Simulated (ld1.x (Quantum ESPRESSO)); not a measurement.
# Cr: generating and testing an ultrasoft potential

Task: generate the file, and judge it by its errors in other configurations, its logarithmic derivatives, its ghosts and its cutoff.

Program: ld1.x (Quantum ESPRESSO) 7.5. Reference atom: LDA (PW92), scalar-relativistic, spherical and spin-unpolarised. All values are calculated.

**1. Settings**

The settings as typed:

```json
{
  "element": "chromium (Cr, Z = 24)",
  "type": "ultrasoft",
  "frozen core": "[Ne]",
  "valence charge": "14",
  "reference configuration": "3s2 3p6 3d5 4s1 4p0",
  "partial waves": "3s (bound): rcut 1.20, rcutus 1.45 bohr; 4s (bound): rcut 1.20, rcutus 1.45 bohr; 3p (bound): rcut 1.35, rcutus 1.90 bohr; 4p (bound, empty): rcut 1.35, rcutus 1.90 bohr; 3d (bound): rcut 1.45, rcutus 1.55 bohr; 3d channel at 1 Ry: rcut 1.45, rcutus 1.55 bohr",
  "local potential": "all-electron potential smoothed inside 1.10 bohr (lloc = -1)",
  "core correction": "a·sin(br)/r model core inside 1.15 bohr",
  "augmentation charge": "built from norm-conserving waves at rcut, not smoothed further"
}
```

The nodes and maxima of the atom's own shells, from an earlier all-electron run, set the scale for the radii.

All-electron outer shells of the reference configuration (LDA (PW92), scalar-relativistic, ld1.x):

```tsv
shell	level (eV)	outermost node (bohr)	outermost maximum (bohr)
2s	-665.46	0.09	0.24
2p	-560.29	–	0.20
3s	-73.56	0.36	0.78
3p	-45.35	0.33	0.80
4s	-4.19	1.12	2.74
3d	-3.13	–	0.84
4p	-1.08	1.25	3.85
```

**2. The generation run**

File Cr.in:

```
 &input
   title='Cr', zed=24., rel=1, dft='PW', iswitch=3,
   config='[Ar] 3d5 4s1 4p0',
   nld=3, rlderiv=2.05, eminld=-7.0, emaxld=5.0, deld=0.02
 /
 &inputp
   pseudotype=3, tm=.true., lloc=-1, rcloc=1.10,
   nlcc=.true., rcore=1.15,
   file_pseudopw='Cr.UPF', file_wfcaegen='ae.wfc', file_wfcncgen='nc.wfc', file_beta='beta', file_chi='chi', file_wfcusgen='us.wfc'
 /
6
3S  1  0   2.00   0.00  1.20  1.45  0.0
4S  2  0   1.00   0.00  1.20  1.45  0.0
3P  2  1   6.00   0.00  1.35  1.90  0.0
4P  3  1   0.00   0.00  1.35  1.90  0.0
3D  3  2   5.00   0.00  1.45  1.55  0.0
3D  3  2   0.00   1.00  1.45  1.55  0.0
 &test
   configts(1)='3s2 3p6 3d5 4s1 4p0'
 /
```

Launch:

```console
$ ld1.x < Cr.in > Cr.out
```

Output in Cr.out (without the banner and most projector matrices):

```text
     Program LD1 v.7.5
     --------------------------- All-electron run ----------------------------

     Cr
     scalar relativistic calculation

     atomic number is 24.00
     dft =PW   lsd =0 sic =0 latt =0  beta=0.20 tr2=1.0E-14
     Exchange-correlation= PW
                           (   1   4   0   0   0   0   0)
     mesh =1183 r(mesh) =  99.18097 a.u. xmin = -7.00 dx = 0.01250
     1 Ry =  13.60569312 eV, c = 137.03599908

     n l     nl                  e(Ry)          e(Ha)          e(eV)
     1 0     1S 1( 2.00)      -431.1948      -215.5974     -5866.7035
     2 0     2S 1( 2.00)       -48.9107       -24.4553      -665.4634
     2 1     2P 1( 6.00)       -41.1808       -20.5904      -560.2937
     3 0     3S 1( 2.00)        -5.4065        -2.7033       -73.5598
     3 1     3P 1( 6.00)        -3.3331        -1.6665       -45.3486
     3 2     3D 1( 5.00)        -0.2300        -0.1150        -3.1288
     4 0     4S 1( 1.00)        -0.3081        -0.1540        -4.1914
     4 1     4P 1( 0.00)        -0.0793        -0.0396        -1.0787

     final scf error:  8.0E-15 reached in  27 iterations

     Etot =   -2096.962162 Ry,   -1048.481081 Ha,  -28530.623666 eV

     Ekin =    2117.099839 Ry,    1058.549919 Ha,   28804.610715 eV
     Encl =   -5008.509684 Ry,   -2504.254842 Ha,  -68144.245768 eV
     Eh   =     887.488803 Ry,     443.744401 Ha,   12074.900301 eV
     Exc  =     -93.041119 Ry,     -46.520560 Ha,   -1265.888914 eV

     normalization and overlap integrals

     s(1S/1S) =  1.000000  <r> =   0.0637  <r2> =    0.0055  r(max) =   0.0417
     s(2S/2S) =  1.000000  <r> =   0.2939  <r2> =    0.1021  r(max) =   0.2428
     s(2P/2P) =  1.000000  <r> =   0.2602  <r2> =    0.0834  r(max) =   0.1988
     s(3S/3S) =  1.000000  <r> =   0.9036  <r2> =    0.9446  r(max) =   0.7764
     s(3P/3P) =  1.000000  <r> =   0.9672  <r2> =    1.1077  r(max) =   0.7961
     s(3D/3D) =  1.000000  <r> =   1.5113  <r2> =    3.2887  r(max) =   0.8369
     s(4S/4S) =  1.000000  <r> =   3.3953  <r2> =   13.4409  r(max) =   2.7441
     s(4P/4P) =  1.000000  <r> =   5.0444  <r2> =   30.5104  r(max) =   3.8457

     ------------------------ End of All-electron run ------------------------

     --------------------- Generating US pseudopotential ---------------------

      Generating local potential from pseudized AE potential:
      Matching radius rcloc =   1.1000

      Local pseudo, rcloc= 1.102 Estimated cut-off energy=    20.39 Ry

      Computing core charge for nlcc:

       r > 1.16 : true rho core
       r < 1.16 : rho core = a sin(br)/r    a=   0.01  b=   2.53

      Integrated core pseudo-charge :   0.00

      Wfc   3S  rcut= 1.188  Using Troullier-Martins method
      Wfc-us  3S rcutus= 1.451  Estimated cut-off energy=    25.48 Ry

      Wfc   4S  rcut= 1.188  Using Troullier-Martins method
      Wfc-us  4S rcutus= 1.451  Estimated cut-off energy=    51.60 Ry

      Wfc   3P  rcut= 1.346  Using Troullier-Martins method
      Wfc-us  3P rcutus= 1.910  Estimated cut-off energy=    23.69 Ry

      Wfc   4P  rcut= 1.346  Using Troullier-Martins method
      Wfc-us  4P rcutus= 1.910  Estimated cut-off energy=    45.01 Ry

      Wfc   3D  rcut= 1.451  Using Troullier-Martins method
      Wfc-us  3D rcutus= 1.564  Estimated cut-off energy=    46.78 Ry

      Wfc   3D  rcut= 1.451  Using Troullier-Martins method
      Wfc-us  3D rcutus= 1.564  Estimated cut-off energy=    60.54 Ry

     ------------------- End of pseudopotential generation -------------------

     [... the all-electron block is printed once more ...]


     Computing logarithmic derivative in   2.04565
     Computing logarithmic derivative in   2.04565
     Computing the partial wave expansion
     R is outside the sphere for l=    0 j= 0.00
     R is outside the sphere for l=    0 j= 0.00
     R is outside the sphere for l=    1 j= 0.00
     R is outside the sphere for l=    1 j= 0.00
     R is outside the sphere for l=    2 j= 0.00
     R is outside the sphere for l=    2 j= 0.00

     ---------------------- Testing the pseudopotential ----------------------

     Cr
     scalar relativistic calculation

     atomic number is 24.00   valence charge is 14.00
     dft =PW   lsd =0 sic =0 latt =0  beta=0.20 tr2=1.0E-14
     mesh =1183 r(mesh) =  99.18097 xmin = -7.00 dx = 0.01250

     n l     nl             e AE (Ry)        e PS (Ry)    De AE-PS (Ry)
     1 0     3S   1( 2.00)       -5.40655       -5.45014        0.04359  !
     2 1     3P   1( 6.00)       -3.33306       -3.37682        0.04376  !
     3 2     3D   1( 5.00)       -0.22996       -0.27170        0.04174  !
     2 0     4S   1( 1.00)       -0.30806       -0.25009       -0.05797  !
     3 1     4P   1( 0.00)       -0.07928       -0.07768       -0.00160

     eps = 8.4E-15  iter = 22

     Etot =   -2096.962162 Ry,   -1048.481081 Ha,  -28530.623666 eV
     Etotps =  -172.451210 Ry,     -86.225605 Ha,   -2346.318239 eV

     Ekin =      38.111401 Ry,      19.055700 Ha,     518.532021 eV
     Encl =    -384.997703 Ry,    -192.498852 Ha,   -5238.160601 eV
     Ehrt =     145.715515 Ry,      72.857757 Ha,    1982.560578 eV
     Ecxc =     -19.262510 Ry,      -9.631255 Ha,    -262.079803 eV
     (Ecc =      -0.000721 Ry,      -0.000360 Ha,      -0.009805 eV)
     Epseu=      47.982088 Ry,      23.991044 Ha,     652.829566 eV

     ---------------------- End of pseudopotential test ----------------------
```

It took 4 s on 1 thread of Neoverse-N1, shared host. (Generation and the later configuration tests together.)

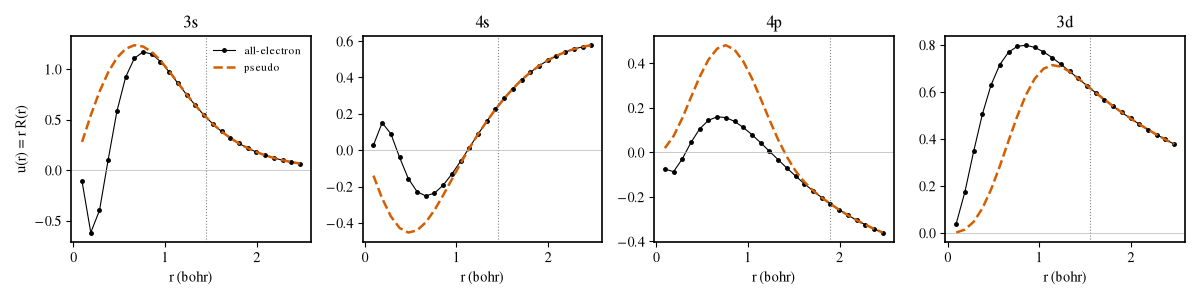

All-electron and pseudo partial waves (3s, 4s, 4p, 3d), with the matching radii dotted. The curves join 26 sampled radii, too few to resolve the innermost nodes.

(Part 1 of 2 ends here.)
